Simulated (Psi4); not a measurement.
## Run report: CH$_{5}$FSSi, single-point calculation

System: CH$_{5}$FSSi, SMILES F[SiH2]CS.
Method: HF/aug-cc-pVDZ, RHF (Psi4 1.11).

The geometry comes from this level: PBE0-D4/def2-TZVP.

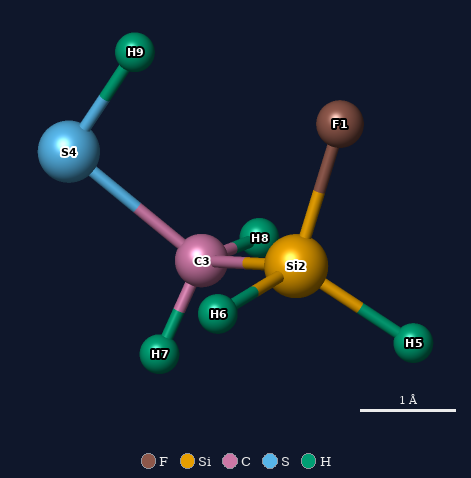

*The structure as given in the input (ball-and-stick view, seen at a tilt; atoms are numbered from 1 in the order of the input).*

Results in brief

- outcome: converged
- total energy: −826.758683 hartree
- basis functions: 145
- HOMO: −9.82 eV
- LUMO: 0.95 eV
- dipole moment: 1.88 D
- hardware: 1 thread of Intel Xeon (Sapphire Rapids), 16 GiB of memory available, shared host
- wall time: 4.8 s
- peak memory: 0.33 GiB

Input file (ch5fssi.py)
```python
import psi4

psi4.set_memory(1600000000)
psi4.set_num_threads(1)
psi4.core.set_output_file('output.dat', False)

mol = psi4.geometry("""
0 1
F     -1.203900     1.022400    -1.148300
Si     0.301800     0.797000    -0.644100
C      0.354600    -0.800100     0.313200
S     -0.845400    -0.782700     1.674000
H      1.162300     0.735300    -1.853000
H      0.674300     1.938000     0.222400
H      1.336700    -0.892800     0.786300
H      0.215400    -1.677900    -0.321900
H     -1.907300    -0.385700     0.954300
symmetry c1
""")

psi4.set_options(dict(basis='aug-cc-pVDZ', scf_type='df', diis=False, scf_initial_accelerator='none', maxiter=80))

e = psi4.energy('hf', molecule=mol)
print(f'hf energy: {e:.10f} Eh')
```

Command:
```bash
python ch5fssi.py
```

What the program printed
```
=> Loading Basis Set <=

    Name: AUG-CC-PVDZ
    Role: ORBITAL
    Keyword: BASIS

         ---------------------------------------------------------
                                   SCF
                              RHF Reference
                        1 Threads,   1525 MiB Core
         ---------------------------------------------------------

  ==> Geometry <==

    Molecular point group: c1
    Full point group: C1

    Geometry (in Angstrom), charge = 0, multiplicity = 1:

       Center              X                  Y                   Z               Mass
    ------------   -----------------  -----------------  -----------------  -----------------
         F           -0.831871345736     0.951447099126    -1.327807322548    18.998403162730
         SI           0.673828654264     0.726047099126    -0.823607322548    27.976926534650
         C            0.726628654264    -0.871052900874     0.133692677452    12.000000000000
         S           -0.473371345736    -0.853652900874     1.494492677452    31.972071174400
         H            1.534328654264     0.664347099126    -2.032507322548     1.007825032230
         H            1.046328654264     1.867047099126     0.042892677452     1.007825032230
         H            1.708728654264    -0.963752900874     0.606792677452     1.007825032230
         H            0.587428654264    -1.748852900874    -0.501407322548     1.007825032230
         H           -1.535271345736    -0.456652900874     0.774792677452     1.007825032230

  Running in c1 symmetry.

  Rotational constants: A =      0.29011  B =      0.08305  C =      0.07025 [cm^-1]
  Rotational constants: A =   8697.31332  B =   2489.74508  C =   2106.19050 [MHz]
  Nuclear repulsion =  221.279946315501661

  Charge       = 0
  Multiplicity = 1
  Electrons    = 50
  Nalpha       = 25
  Nbeta        = 25

  ==> Algorithm <==

  SCF Algorithm Type is DF.
  DIIS disabled.
  MOM disabled.
  Fractional occupation disabled.
  Guess Type is SAD.
  Energy threshold   = 1.00e-06
  Density threshold  = 1.00e-06
  Integral threshold = 1.00e-12

  ==> Primary Basis <==

  Basis Set: AUG-CC-PVDZ
    Blend: AUG-CC-PVDZ
    Number of shells: 65
    Number of basis functions: 145
    Number of Cartesian functions: 153
    Spherical Harmonics?: true
    Max angular momentum: 2

   => Loading Basis Set <=

    Name: (AUG-CC-PVDZ AUX)
    Role: JKFIT
    Keyword: DF_BASIS_SCF

  ==> Integral Setup <==

  DFHelper Memory: AOs need 0.098 GiB; user supplied 1.118 GiB.
  SCF_SUBTYPE=INCORE selected. In-core MEM_DF algorithm will be used.
  Using in-core AOs.

  ==> MemDFJK: Density-Fitted J/K Matrices <==

    J tasked:                   Yes
    K tasked:                   Yes
    wK tasked:                   No
    Memory [MiB]:              1144
    Algorithm:                 Core
    Schwarz Cutoff:           1E-12
    Mask sparsity (%):       0.0000
    Fitting Condition:        1E-10

   => Auxiliary Basis Set <=

  Basis Set: (AUG-CC-PVDZ AUX)
    Blend: AUG-CC-PVDZ-JKFIT
    Number of shells: 196
    Number of basis functions: 588
    Number of Cartesian functions: 677
    Spherical Harmonics?: true
    Max angular momentum: 3

  Minimum eigenvalue in the overlap matrix is 2.9545304456E-04.
  Reciprocal condition number of the overlap matrix is 2.6981876058E-05.
    Using symmetric orthogonalization.

  ==> Pre-Iterations <==

  SCF Guess: Superposition of Atomic Densities via on-the-fly atomic UHF (no occupation information).

   -------------------------
    Irrep   Nso     Nmo
   -------------------------
     A        145     145
   -------------------------
    Total     145     145
   -------------------------

  ==> Iterations <==

                           Total Energy        Delta E     RMS |[F,P]|

   @DF-RHF iter SAD:  -826.15626832402313   -8.26156e+02   0.00000e+00
   @DF-RHF iter   1:  -826.65633447997050   -5.00066e-01   2.88203e-03
   @DF-RHF iter   2:  -826.73734951630661   -8.10150e-02   1.51310e-03
   @DF-RHF iter   3:  -826.75224163079190   -1.48921e-02   9.01250e-04
   @DF-RHF iter   4:  -826.75645492583033   -4.21330e-03   5.49498e-04
   @DF-RHF iter   5:  -826.75787063908604   -1.41571e-03   3.42490e-04
   @DF-RHF iter   6:  -826.75837235810798   -5.01719e-04   2.15281e-04
   @DF-RHF iter   7:  -826.75856135275671   -1.88995e-04   1.36913e-04
   @DF-RHF iter   8:  -826.75863409386579   -7.27411e-05   8.76427e-05
   @DF-RHF iter   9:  -826.75866308995978   -2.89961e-05   5.64990e-05
   @DF-RHF iter  10:  -826.75867482381432   -1.17339e-05   3.65859e-05
   @DF-RHF iter  11:  -826.75867967286013   -4.84905e-06   2.37905e-05
   @DF-RHF iter  12:  -826.75868169731791   -2.02446e-06   1.55140e-05
   @DF-RHF iter  13:  -826.75868255266141   -8.55344e-07   1.01416e-05
   @DF-RHF iter  14:  -826.75868291631389   -3.63652e-07   6.64092e-06
   @DF-RHF iter  15:  -826.75868307192559   -1.55612e-07   4.35480e-06
   @DF-RHF iter  16:  -826.75868313874662   -6.68210e-08   2.85858e-06
   @DF-RHF iter  17:  -826.75868316754054   -2.87939e-08   1.87799e-06
   @DF-RHF iter  18:  -826.75868317997163   -1.24311e-08   1.23453e-06
   @DF-RHF iter  19:  -826.75868318534719   -5.37557e-09   8.11941e-07
  Energy and wave function converged.

  ==> Post-Iterations <==

    Orbital Energies [Eh]
    ---------------------

    Doubly Occupied:

       1A    -91.966775     2A    -68.838700     3A    -26.299917
       4A    -11.266107     5A     -8.968391     6A     -6.650439
       7A     -6.649158     8A     -6.646941     9A     -6.180509
      10A     -4.288121    11A     -4.286415    12A     -4.286292
      13A     -1.594122    14A     -1.052211    15A     -0.879216
      16A     -0.767808    17A     -0.674235    18A     -0.671322
      19A     -0.635027    20A     -0.612065    21A     -0.540970
      22A     -0.529033    23A     -0.485011    24A     -0.447360
      25A     -0.360810

    Virtual:

      26A      0.035016    27A      0.045321    28A      0.048590
      29A      0.056056    30A      0.073835    31A      0.079448
      32A      0.082845    33A      0.094621    34A      0.099345
      35A      0.129498    36A      0.142267    37A      0.151478
      38A      0.156617    39A      0.161627    40A      0.166589
      41A      0.171977    42A      0.194703    43A      0.212463
      44A      0.218167    45A      0.219930    46A      0.238128
      47A      0.249762    48A      0.260939    49A      0.285332
      50A      0.300859    51A      0.314346    52A      0.329208
      53A      0.342740    54A      0.351032    55A      0.371959
      56A      0.381601    57A      0.394695    58A      0.404749
      59A      0.418228    60A      0.431629    61A      0.439506
      62A      0.452342    63A      0.453946    64A      0.470998
      65A      0.501166    66A      0.513840    67A      0.519302
      68A      0.531792    69A      0.550899    70A      0.561736
      71A      0.570878    72A      0.584265    73A      0.586549
      74A      0.602753    75A      0.608871    76A      0.623784
      77A      0.646699    78A      0.663576    79A      0.673097
      80A      0.683274    81A      0.685330    82A      0.715370
      83A      0.725366    84A      0.768011    85A      0.805256
      86A      0.838638    87A      0.852277    88A      0.899187
      89A      0.924416    90A      0.938543    91A      0.994305
      92A      1.010769    93A      1.028079    94A      1.038207
      95A      1.062050    96A      1.113983    97A      1.141987
      98A      1.149201    99A      1.180060   100A      1.187847
     101A      1.249070   102A      1.267852   103A      1.285441
     104A      1.349471   105A      1.370274   106A      1.396520
     107A      1.410728   108A      1.458402   109A      1.470733
     110A      1.548122   111A      1.565853   112A      1.579625
     113A      1.621635   114A      1.688114   115A      1.755560
     116A      1.784602   117A      1.797505   118A      1.840791
     119A      1.876609   120A      1.923228   121A      1.944146
     122A      1.959980   123A      2.007758   124A      2.056421
     125A      2.099284   126A      2.115484   127A      2.153715
     128A      2.186980   129A      2.212730   130A      2.244712
     131A      2.294449   132A      2.340030   133A      2.359754
     134A      2.409913   135A      2.437858   136A      2.469889
     137A      2.540725   138A      2.853847   139A      2.953307
     140A      3.171586   141A      4.933948   142A      4.968706
     143A      5.040134   144A      5.054316   145A      5.115105

    Final Occupation by Irrep:
              A
    DOCC [    25 ]
    NA   [    25 ]
    NB   [    25 ]

  @DF-RHF Final Energy:  -826.75868318534719

   => Energetics <=

    Nuclear Repulsion Energy =            221.2799463155016610
    One-Electron Energy =               -1584.9233457274540342
    Two-Electron Energy =                 536.8847162266052919
    Total Energy =                       -826.7586831853471949

Computation Completed

Properties will be evaluated at   0.000000,   0.000000,   0.000000 [a0]

Properties computed using the SCF density matrix

 Multipole Moments:

 ------------------------------------------------------------------------------------
     Multipole            Electronic (a.u.)      Nuclear  (a.u.)        Total (a.u.)
 ------------------------------------------------------------------------------------

 L = 1.  Multiply by 2.5417464519 to convert [e a0] to [Debye]
 Dipole X            :         -3.2537015            3.9195428            0.6658413
 Dipole Y            :          1.3275410           -1.5022284           -0.1746874
 Dipole Z            :         -0.5082723            0.2340121           -0.2742602
 Magnitude           :                                                    0.7409987

 ------------------------------------------------------------------------------------

	total time  =          3 seconds =       0.05 minutes
```

Standard output
```
hf energy: -826.7586831853 Eh
```

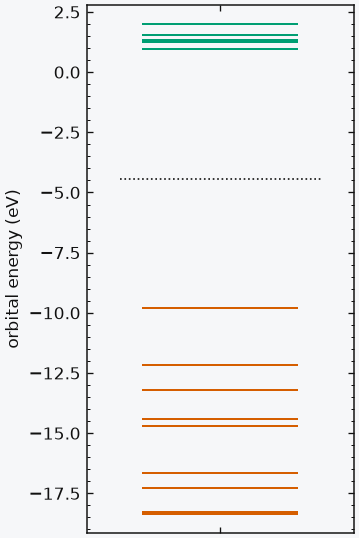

*Orbital energies near the frontier; the dotted line parts filled from empty levels, and levels within 0.02 eV of each other stand side by side.*

Highest filled −9.82 eV, lowest empty 0.95 eV, 10.77 eV apart.
